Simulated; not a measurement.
**Molecular dynamics, with input and output: TiH$_{2}$O$_{2}$F$_{2}$ (part 1 of 3)**

TiH$_{2}$O$_{2}$F$_{2}$, computed with RKS PBE0-D4/def2-mTZVP.

It belongs to a series of runs on one base structure; here: dynamics from the start. Figures and captions count atoms from 1; the log counts them from 0 in places.

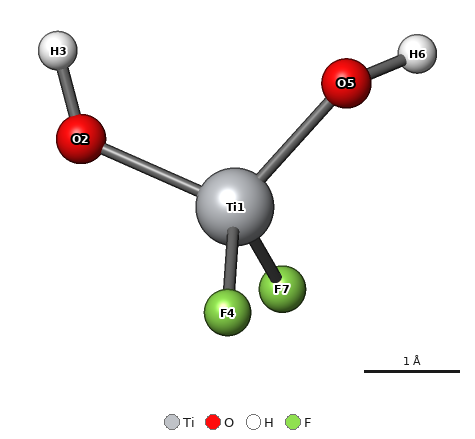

**Figure 1.** The structure as given in the input (ball-and-stick view, seen at a tilt; atoms are numbered from 1 in the order of the input). Sticks mark near contacts. Bond lengths as drawn: F–Ti 1.77 Å, H–O 0.96 Å and O–Ti 1.79 Å.

## Input file
```yaml
crystal:
  periodic: [false, false, false]
  atoms:
    - { symbol: Ti, position_ang: [-0.07049, -0.103538, -0.00477] }
    - { symbol: O, position_ang: [-0.172038, -0.354443, 1.764195] }
    - { symbol: H, position_ang: [-0.634232, 0.189371, 2.410842] }
    - { symbol: F, position_ang: [1.623039, 0.10293, -0.466162] }
    - { symbol: O, position_ang: [-0.994696, 1.358494, -0.452182] }
    - { symbol: H, position_ang: [-1.806301, 1.43953, -0.964366] }
    - { symbol: F, position_ang: [-0.757382, -1.504343, -0.830357] }
basis:
  gaussian: { orbitals: def2-mTZVP }
hamiltonian:
  xc: pbe0
  dispersion: d4
md:
  timestep: 0.25
  n_steps: 150
  ensemble: nvt_nose_hoover
  temperature: 100.0
  initial_velocities: maxwell_boltzmann
  seed: 410225
  nose_hoover: { tau: 300.0, chain_length: 1 }
```

Machine: 2 threads of Arm Neoverse V2, 24 GiB of memory available, shared host.

Run as:
```bash
dft run input.yaml --threads 2 --pin off --max-ram 3072MiB --backend cpu --events-out ev --progress --plain --runs-dir out
```

## Log
```
Engine: dft, aarch64-unknown-linux-gnu
Functional definition: PBE0
  parameter a = 0.25
  parameter kappa = 0.804
  parameter beta = 0.06672455060314922
  exchange = (1 - a)*pbe_x(kappa = kappa, mu = beta*pi^2/3) + a*exact_x
  correlation = pbe_c(beta = beta)
1097 factors; their error is unknown
mean field evaluation 1: about -32655.5452 eV, gradient 1.0e2 eV
mean field evaluation 2: about -32308.8422 eV, gradient 5.1e2 eV
mean field evaluation 4: about -32670.3192 eV, gradient 2.2e1 eV
mean field evaluation 8: about -32671.1391 eV, gradient 2.7e-1 eV
mean field evaluation 16: about -32671.2852 eV, gradient 3.5e-4 eV
mean field -32671.28521772 eV, -1200.6475863586 hartree, gradient 3.6e-5 eV, S^2 0.000000; 0 other end points of the search recorded, 0 dependent functions left out
the calculation of the forces begins
reference -32671.28524254 eV, -1200.6475872708 hartree; 29, 29 occupied and 96, 96 virtual orbitals, 1097 factors
md step     0: t =     0.00 fs  T =   100.0 K  F+E_penalty+E_count = -32671.39069879 eV  E_kin = 0.064630 eV  conserved = -32671.32606879 eV  (30 SCF iters)
these checks for a lower state are left out or cut short: starts, cluster_reference, orbital_swaps, neighbouring_geometries, increment
1097 factors; their error is unknown
mean field -32671.28456208 eV, -1200.6475622643 hartree, gradient 2.1e-5 eV, S^2 0.000000; 0 other end points of the search recorded, 0 dependent functions left out
the calculation of the forces begins
reference -32671.28458687 eV, -1200.6475631754 hartree; 29, 29 occupied and 96, 96 virtual orbitals, 1097 factors
md step     1: t =     0.25 fs  T =    99.0 K  F+E_penalty+E_count = -32671.39008178 eV  E_kin = 0.064016 eV  conserved = -32671.32606586 eV  (34 SCF iters)
[... from here on the SCF iterations and repeated set-up lines of each step are left out, up to the last step ...]
md step     2: t =     0.50 fs  T =    96.3 K  F+E_penalty+E_count = -32671.38829586 eV  E_kin = 0.062243 eV  conserved = -32671.32605240 eV  (34 SCF iters)
md step     3: t =     0.75 fs  T =    92.1 K  F+E_penalty+E_count = -32671.38556336 eV  E_kin = 0.059534 eV  conserved = -32671.32602962 eV  (34 SCF iters)
md step     4: t =     1.00 fs  T =    87.0 K  F+E_penalty+E_count = -32671.38225194 eV  E_kin = 0.056252 eV  conserved = -32671.32600043 eV  (34 SCF iters)
md step     5: t =     1.25 fs  T =    81.8 K  F+E_penalty+E_count = -32671.37882795 eV  E_kin = 0.052859 eV  conserved = -32671.32596915 eV  (33 SCF iters)
md step     6: t =     1.50 fs  T =    77.1 K  F+E_penalty+E_count = -32671.37578784 eV  E_kin = 0.049847 eV  conserved = -32671.32594090 eV  (27 SCF iters)
md step     7: t =     1.75 fs  T =    73.7 K  F+E_penalty+E_count = -32671.37357834 eV  E_kin = 0.047658 eV  conserved = -32671.32592059 eV  (27 SCF iters)
md step     8: t =     2.00 fs  T =    72.1 K  F+E_penalty+E_count = -32671.37251994 eV  E_kin = 0.046608 eV  conserved = -32671.32591188 eV  (27 SCF iters)
md step     9: t =     2.25 fs  T =    72.5 K  F+E_penalty+E_count = -32671.37274999 eV  E_kin = 0.046834 eV  conserved = -32671.32591641 eV  (27 SCF iters)
md step    10: t =     2.50 fs  T =    74.7 K  F+E_penalty+E_count = -32671.37419766 eV  E_kin = 0.048265 eV  conserved = -32671.32593327 eV  (26 SCF iters)
md step    11: t =     2.75 fs  T =    78.4 K  F+E_penalty+E_count = -32671.37659728 eV  E_kin = 0.050638 eV  conserved = -32671.32595941 eV  (26 SCF iters)
md step    12: t =     3.00 fs  T =    82.9 K  F+E_penalty+E_count = -32671.37953604 eV  E_kin = 0.053546 eV  conserved = -32671.32599020 eV  (27 SCF iters)
md step    13: t =     3.25 fs  T =    87.4 K  F+E_penalty+E_count = -32671.38252600 eV  E_kin = 0.056506 eV  conserved = -32671.32602048 eV  (34 SCF iters)
md step    14: t =     3.50 fs  T =    91.4 K  F+E_penalty+E_count = -32671.38508456 eV  E_kin = 0.059040 eV  conserved = -32671.32604559 eV  (34 SCF iters)
md step    15: t =     3.75 fs  T =    94.0 K  F+E_penalty+E_count = -32671.38680806 eV  E_kin = 0.060747 eV  conserved = -32671.32606212 eV  (34 SCF iters)
md step    16: t =     4.00 fs  T =    94.9 K  F+E_penalty+E_count = -32671.38742607 eV  E_kin = 0.061359 eV  conserved = -32671.32606833 eV  (34 SCF iters)
md step    17: t =     4.25 fs  T =    94.0 K  F+E_penalty+E_count = -32671.38683022 eV  E_kin = 0.060768 eV  conserved = -32671.32606415 eV  (34 SCF iters)
md step    18: t =     4.50 fs  T =    91.3 K  F+E_penalty+E_count = -32671.38507666 eV  E_kin = 0.059027 eV  conserved = -32671.32605093 eV  (34 SCF iters)
md step    19: t =     4.75 fs  T =    87.2 K  F+E_penalty+E_count = -32671.38236607 eV  E_kin = 0.056337 eV  conserved = -32671.32603096 eV  (31 SCF iters)
md step    20: t =     5.00 fs  T =    82.0 K  F+E_penalty+E_count = -32671.37900789 eV  E_kin = 0.053003 eV  conserved = -32671.32600715 eV  (34 SCF iters)
md step    21: t =     5.25 fs  T =    76.4 K  F+E_penalty+E_count = -32671.37537537 eV  E_kin = 0.049395 eV  conserved = -32671.32598239 eV  (33 SCF iters)
md step    22: t =     5.50 fs  T =    71.0 K  F+E_penalty+E_count = -32671.37185892 eV  E_kin = 0.045902 eV  conserved = -32671.32595948 eV  (27 SCF iters)
md step    23: t =     5.75 fs  T =    66.4 K  F+E_penalty+E_count = -32671.36882178 eV  E_kin = 0.042884 eV  conserved = -32671.32594071 eV  (26 SCF iters)
md step    24: t =     6.00 fs  T =    62.9 K  F+E_penalty+E_count = -32671.36656266 eV  E_kin = 0.040638 eV  conserved = -32671.32592783 eV  (26 SCF iters)
md step    25: t =     6.25 fs  T =    60.9 K  F+E_penalty+E_count = -32671.36528688 eV  E_kin = 0.039368 eV  conserved = -32671.32592200 eV  (26 SCF iters)
md step    26: t =     6.50 fs  T =    60.6 K  F+E_penalty+E_count = -32671.36508756 eV  E_kin = 0.039167 eV  conserved = -32671.32592371 eV  (26 SCF iters)
md step    27: t =     6.75 fs  T =    61.9 K  F+E_penalty+E_count = -32671.36593737 eV  E_kin = 0.040008 eV  conserved = -32671.32593282 eV  (27 SCF iters)
md step    28: t =     7.00 fs  T =    64.6 K  F+E_penalty+E_count = -32671.36769102 eV  E_kin = 0.041747 eV  conserved = -32671.32594852 eV  (27 SCF iters)
md step    29: t =     7.25 fs  T =    68.3 K  F+E_penalty+E_count = -32671.37009849 eV  E_kin = 0.044134 eV  conserved = -32671.32596938 eV  (27 SCF iters)
md step    30: t =     7.50 fs  T =    72.5 K  F+E_penalty+E_count = -32671.37282862 eV  E_kin = 0.046840 eV  conserved = -32671.32599335 eV  (33 SCF iters)
md step    31: t =     7.75 fs  T =    76.6 K  F+E_penalty+E_count = -32671.37550234 eV  E_kin = 0.049490 eV  conserved = -32671.32601793 eV  (34 SCF iters)
md step    32: t =     8.00 fs  T =    80.0 K  F+E_penalty+E_count = -32671.37773357 eV  E_kin = 0.051699 eV  conserved = -32671.32604020 eV  (34 SCF iters)
md step    33: t =     8.25 fs  T =    82.2 K  F+E_penalty+E_count = -32671.37917548 eV  E_kin = 0.053124 eV  conserved = -32671.32605717 eV  (34 SCF iters)
md step    34: t =     8.50 fs  T =    82.8 K  F+E_penalty+E_count = -32671.37956730 eV  E_kin = 0.053508 eV  conserved = -32671.32606621 eV  (34 SCF iters)
md step    35: t =     8.75 fs  T =    81.6 K  F+E_penalty+E_count = -32671.37877582 eV  E_kin = 0.052718 eV  conserved = -32671.32606539 eV  (34 SCF iters)
md step    36: t =     9.00 fs  T =    78.6 K  F+E_penalty+E_count = -32671.37682486 eV  E_kin = 0.050779 eV  conserved = -32671.32605398 eV  (33 SCF iters)
md step    37: t =     9.25 fs  T =    74.1 K  F+E_penalty+E_count = -32671.37390523 eV  E_kin = 0.047881 eV  conserved = -32671.32603282 eV  (34 SCF iters)
md step    38: t =     9.50 fs  T =    68.6 K  F+E_penalty+E_count = -32671.37035999 eV  E_kin = 0.044364 eV  conserved = -32671.32600450 eV  (34 SCF iters)
md step    39: t =     9.75 fs  T =    62.9 K  F+E_penalty+E_count = -32671.36664281 eV  E_kin = 0.040679 eV  conserved = -32671.32597311 eV  (34 SCF iters)
md step    40: t =    10.00 fs  T =    57.7 K  F+E_penalty+E_count = -32671.36325297 eV  E_kin = 0.037319 eV  conserved = -32671.32594370 eV  (31 SCF iters)
md step    41: t =    10.25 fs  T =    53.8 K  F+E_penalty+E_count = -32671.36065630 eV  E_kin = 0.034745 eV  conserved = -32671.32592131 eV  (27 SCF iters)
md step    42: t =    10.50 fs  T =    51.5 K  F+E_penalty+E_count = -32671.35920636 eV  E_kin = 0.033307 eV  conserved = -32671.32590998 eV  (27 SCF iters)
md step    43: t =    10.75 fs  T =    51.3 K  F+E_penalty+E_count = -32671.35908188 eV  E_kin = 0.033181 eV  conserved = -32671.32591178 eV  (25 SCF iters)
md step    44: t =    11.00 fs  T =    53.1 K  F+E_penalty+E_count = -32671.36025453 eV  E_kin = 0.034340 eV  conserved = -32671.32592638 eV  (27 SCF iters)
md step    45: t =    11.25 fs  T =    56.6 K  F+E_penalty+E_count = -32671.36249410 eV  E_kin = 0.036555 eV  conserved = -32671.32595109 eV  (26 SCF iters)
md step    46: t =    11.50 fs  T =    61.0 K  F+E_penalty+E_count = -32671.36541026 eV  E_kin = 0.039441 eV  conserved = -32671.32598149 eV  (27 SCF iters)
md step    47: t =    11.75 fs  T =    65.8 K  F+E_penalty+E_count = -32671.36852097 eV  E_kin = 0.042522 eV  conserved = -32671.32601244 eV  (34 SCF iters)
md step    48: t =    12.00 fs  T =    70.1 K  F+E_penalty+E_count = -32671.37133297 eV  E_kin = 0.045308 eV  conserved = -32671.32603907 eV  (34 SCF iters)
md step    49: t =    12.25 fs  T =    73.3 K  F+E_penalty+E_count = -32671.37341819 eV  E_kin = 0.047375 eV  conserved = -32671.32605768 eV  (34 SCF iters)
md step    50: t =    12.50 fs  T =    74.9 K  F+E_penalty+E_count = -32671.37447288 eV  E_kin = 0.048422 eV  conserved = -32671.32606615 eV  (34 SCF iters)
md step    51: t =    12.75 fs  T =    74.7 K  F+E_penalty+E_count = -32671.37435199 eV  E_kin = 0.048304 eV  conserved = -32671.32606411 eV  (34 SCF iters)
md step    52: t =    13.00 fs  T =    72.8 K  F+E_penalty+E_count = -32671.37307670 eV  E_kin = 0.047041 eV  conserved = -32671.32605265 eV  (34 SCF iters)
md step    53: t =    13.25 fs  T =    69.3 K  F+E_penalty+E_count = -32671.37081846 eV  E_kin = 0.044803 eV  conserved = -32671.32603395 eV  (34 SCF iters)
md step    54: t =    13.50 fs  T =    64.8 K  F+E_penalty+E_count = -32671.36786556 eV  E_kin = 0.041874 eV  conserved = -32671.32601080 eV  (34 SCF iters)
md step    55: t =    13.75 fs  T =    59.7 K  F+E_penalty+E_count = -32671.36457951 eV  E_kin = 0.038613 eV  conserved = -32671.32598613 eV  (34 SCF iters)
md step    56: t =    14.00 fs  T =    54.8 K  F+E_penalty+E_count = -32671.36134801 eV  E_kin = 0.035406 eV  conserved = -32671.32596283 eV  (27 SCF iters)
md step    57: t =    14.25 fs  T =    50.5 K  F+E_penalty+E_count = -32671.35853980 eV  E_kin = 0.032618 eV  conserved = -32671.32594326 eV  (26 SCF iters)
md step    58: t =    14.50 fs  T =    47.3 K  F+E_penalty+E_count = -32671.35646568 eV  E_kin = 0.030558 eV  conserved = -32671.32592930 eV  (27 SCF iters)
md step    59: t =    14.75 fs  T =    45.6 K  F+E_penalty+E_count = -32671.35534788 eV  E_kin = 0.029448 eV  conserved = -32671.32592223 eV  (27 SCF iters)
md step    60: t =    15.00 fs  T =    45.5 K  F+E_penalty+E_count = -32671.35529927 eV  E_kin = 0.029400 eV  conserved = -32671.32592265 eV  (25 SCF iters)
md step    61: t =    15.25 fs  T =    47.0 K  F+E_penalty+E_count = -32671.35631309 eV  E_kin = 0.030406 eV  conserved = -32671.32593055 eV  (31 SCF iters)
md step    62: t =    15.50 fs  T =    50.0 K  F+E_penalty+E_count = -32671.35826339 eV  E_kin = 0.032343 eV  conserved = -32671.32594524 eV  (27 SCF iters)
md step    63: t =    15.75 fs  T =    54.1 K  F+E_penalty+E_count = -32671.36091632 eV  E_kin = 0.034976 eV  conserved = -32671.32596541 eV  (26 SCF iters)
md step    64: t =    16.00 fs  T =    58.8 K  F+E_penalty+E_count = -32671.36395174 eV  E_kin = 0.037989 eV  conserved = -32671.32598913 eV  (27 SCF iters)
md step    65: t =    16.25 fs  T =    63.5 K  F+E_penalty+E_count = -32671.36699469 eV  E_kin = 0.041008 eV  conserved = -32671.32601398 eV  (34 SCF iters)
md step    66: t =    16.50 fs  T =    67.5 K  F+E_penalty+E_count = -32671.36965495 eV  E_kin = 0.043646 eV  conserved = -32671.32603708 eV  (34 SCF iters)
md step    67: t =    16.75 fs  T =    70.5 K  F+E_penalty+E_count = -32671.37157248 eV  E_kin = 0.045547 eV  conserved = -32671.32605546 eV  (34 SCF iters)
md step    68: t =    17.00 fs  T =    71.8 K  F+E_penalty+E_count = -32671.37246446 eV  E_kin = 0.046429 eV  conserved = -32671.32606639 eV  (33 SCF iters)
md step    69: t =    17.25 fs  T =    71.4 K  F+E_penalty+E_count = -32671.37216829 eV  E_kin = 0.046133 eV  conserved = -32671.32606778 eV  (34 SCF iters)
md step    70: t =    17.50 fs  T =    69.1 K  F+E_penalty+E_count = -32671.37067381 eV  E_kin = 0.044649 eV  conserved = -32671.32605860 eV  (34 SCF iters)
md step    71: t =    17.75 fs  T =    65.2 K  F+E_penalty+E_count = -32671.36813775 eV  E_kin = 0.042133 eV  conserved = -32671.32603938 eV  (33 SCF iters)
md step    72: t =    18.00 fs  T =    60.2 K  F+E_penalty+E_count = -32671.36487411 eV  E_kin = 0.038898 eV  conserved = -32671.32601233 eV  (33 SCF iters)
md step    73: t =    18.25 fs  T =    54.7 K  F+E_penalty+E_count = -32671.36131782 eV  E_kin = 0.035374 eV  conserved = -32671.32598129 eV  (33 SCF iters)
md step    74: t =    18.50 fs  T =    49.6 K  F+E_penalty+E_count = -32671.35796403 eV  E_kin = 0.032051 eV  conserved = -32671.32595116 eV  (27 SCF iters)
md step    75: t =    18.75 fs  T =    45.5 K  F+E_penalty+E_count = -32671.35529088 eV  E_kin = 0.029403 eV  conserved = -32671.32592707 eV  (27 SCF iters)
md step    76: t =    19.00 fs  T =    43.0 K  F+E_penalty+E_count = -32671.35367949 eV  E_kin = 0.027806 eV  conserved = -32671.32591332 eV  (26 SCF iters)
md step    77: t =    19.25 fs  T =    42.5 K  F+E_penalty+E_count = -32671.35334699 eV  E_kin = 0.027475 eV  conserved = -32671.32591244 eV  (26 SCF iters)
md step    78: t =    19.50 fs  T =    44.0 K  F+E_penalty+E_count = -32671.35430730 eV  E_kin = 0.028424 eV  conserved = -32671.32592459 eV  (27 SCF iters)
md step    79: t =    19.75 fs  T =    47.1 K  F+E_penalty+E_count = -32671.35636853 eV  E_kin = 0.030464 eV  conserved = -32671.32594750 eV  (27 SCF iters)
md step    80: t =    20.00 fs  T =    51.4 K  F+E_penalty+E_count = -32671.35916791 eV  E_kin = 0.033235 eV  conserved = -32671.32597711 eV  (25 SCF iters)
md step    81: t =    20.25 fs  T =    56.1 K  F+E_penalty+E_count = -32671.36223555 eV  E_kin = 0.036272 eV  conserved = -32671.32600831 eV  (27 SCF iters)
md step    82: t =    20.50 fs  T =    60.5 K  F+E_penalty+E_count = -32671.36507385 eV  E_kin = 0.039084 eV  conserved = -32671.32603610 eV  (29 SCF iters)
md step    83: t =    20.75 fs  T =    63.8 K  F+E_penalty+E_count = -32671.36723577 eV  E_kin = 0.041227 eV  conserved = -32671.32605651 eV  (34 SCF iters)
md step    84: t =    21.00 fs  T =    65.6 K  F+E_penalty+E_count = -32671.36838831 eV  E_kin = 0.042371 eV  conserved = -32671.32606709 eV  (34 SCF iters)
md step    85: t =    21.25 fs  T =    65.5 K  F+E_penalty+E_count = -32671.36835223 eV  E_kin = 0.042336 eV  conserved = -32671.32606710 eV  (34 SCF iters)
md step    86: t =    21.50 fs  T =    63.6 K  F+E_penalty+E_count = -32671.36711499 eV  E_kin = 0.041110 eV  conserved = -32671.32605736 eV  (34 SCF iters)
md step    87: t =    21.75 fs  T =    60.1 K  F+E_penalty+E_count = -32671.36481923 eV  E_kin = 0.038834 eV  conserved = -32671.32603988 eV  (34 SCF iters)
md step    88: t =    22.00 fs  T =    55.3 K  F+E_penalty+E_count = -32671.36173247 eV  E_kin = 0.035771 eV  conserved = -32671.32601732 eV  (34 SCF iters)
md step    89: t =    22.25 fs  T =    49.9 K  F+E_penalty+E_count = -32671.35820509 eV  E_kin = 0.032269 eV  conserved = -32671.32599265 eV  (34 SCF iters)
md step    90: t =    22.50 fs  T =    44.4 K  F+E_penalty+E_count = -32671.35462368 eV  E_kin = 0.028713 eV  conserved = -32671.32596876 eV  (26 SCF iters)
```

The PBE0-D4/def2-mTZVP dynamics run behind this (7 atoms in its input) needed 6.6 min (wall time) on 2 threads of Arm Neoverse V2. The machine was shared, and the program was a development build.
